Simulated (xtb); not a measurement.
## Geometry relaxation, with input and output: C2H3Cl3Mo (part 3 of 3)

The same run, continued: C2H3Cl3Mo (Mo(CMe)Cl3), SMILES C[C]#[Mo]([Cl])([Cl])[Cl]; GFN1-xTB (xtb 6.7.1 later snapshot). 

Geometry of the input (Å):
```
Mo 0.0874  0.0827  -1.5397
C  0.0011  0.0584  0.3589
C  0.0432  0.0595  1.7174
H  0.5296  0.8166  2.0982
H  -0.9873  -0.0925  2.0725
H  0.5277  -0.8497  2.1082
Cl 2.1302  0.0227  -2.1732
Cl -1.0577  1.8803  -2.1893
Cl -1.0793  -1.8241  -2.2417
```

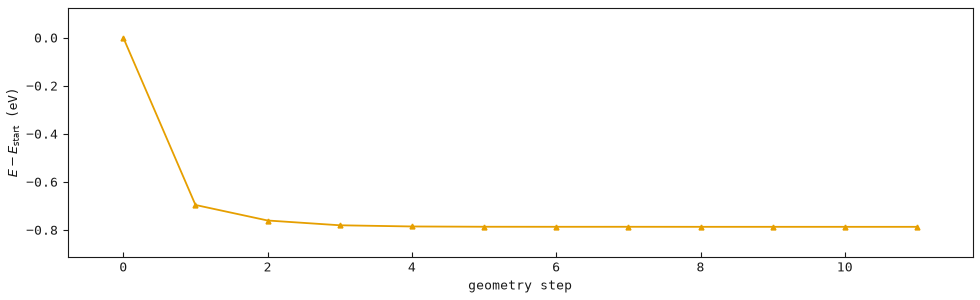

Fig. 1: Progress of the relaxation, step by step (steps are counted from 0).

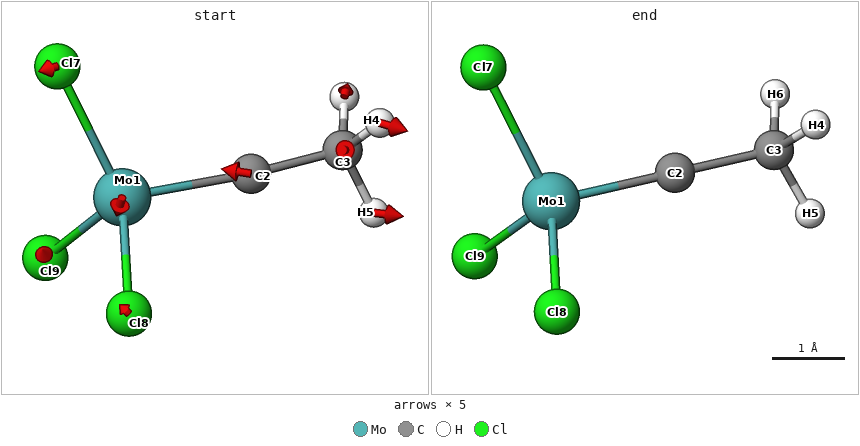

Fig. 2: Before (left) and after (right) the relaxation, at one scale (ball-and-stick view, seen at a tilt). The red arrows give the displacements, magnified 5 times. The energy falls by 0.787 eV in 11 geometry steps. The atom that moves furthest after the best rigid fit is H4 (0.095 Å). By element the largest moves are H 0.095 Å, C 0.088 Å, Mo 0.080 Å, Cl 0.065 Å. Among the contacts that change: Mo1–Cl9 2.343 → 2.217 Å, C3–H4 0.977 → 1.095 Å, C2–C3 1.359 → 1.469 Å, Mo1–Cl7 2.140 → 2.217 Å. Among the angles that change: H4–C3–H5 116.6° → 108.0°, H5–C3–H6 100.6° → 108.0°, Mo1–C2–C3 175.6° → 180.0°. (Atoms are counted from 1 in the order of the input.)

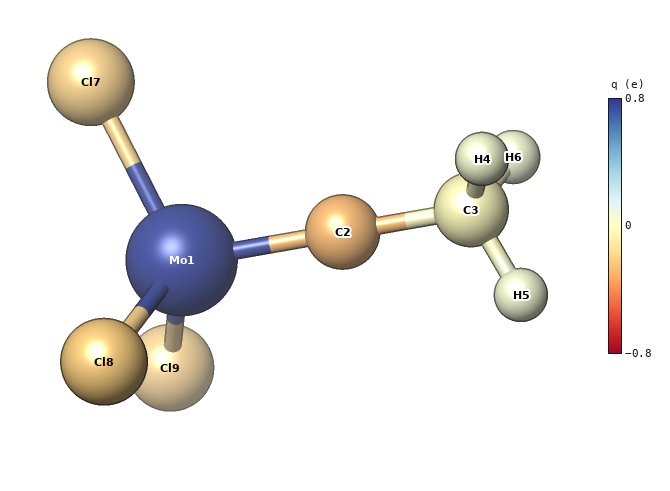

Fig. 3: Mulliken charges, as the colour of each atom (ball-and-stick view, seen at a tilt; atoms are numbered from 1 in the order of the input). By element: Mo +0.76, C −0.29 to −0.02, H +0.05 and Cl −0.20 e.

### Key numbers

- outcome: converged
- electrons treated: 38
- total energy: −20.756368 hartree
- dispersion energy: −0.005201 hartree
- basis functions: 54
- HOMO: −11.36 eV
- LUMO: −8.99 eV
- dipole moment: 1.58 D
- peak memory: 0.074 GiB

Settings noted for this run: method = gfn1-xtb; task = optimise; x = {"opt_engine": "lbfgs"}; opt_level = tight; partner = base.

Timing: the xtb run behind this (9 atoms in its input) took 0.14 s on one thread of Arm Neoverse V1. Launch command: `xtb start.xyz -I detailed.inp --gfn 1 -o tight | tee xtb.out`. The host was shared with other jobs.
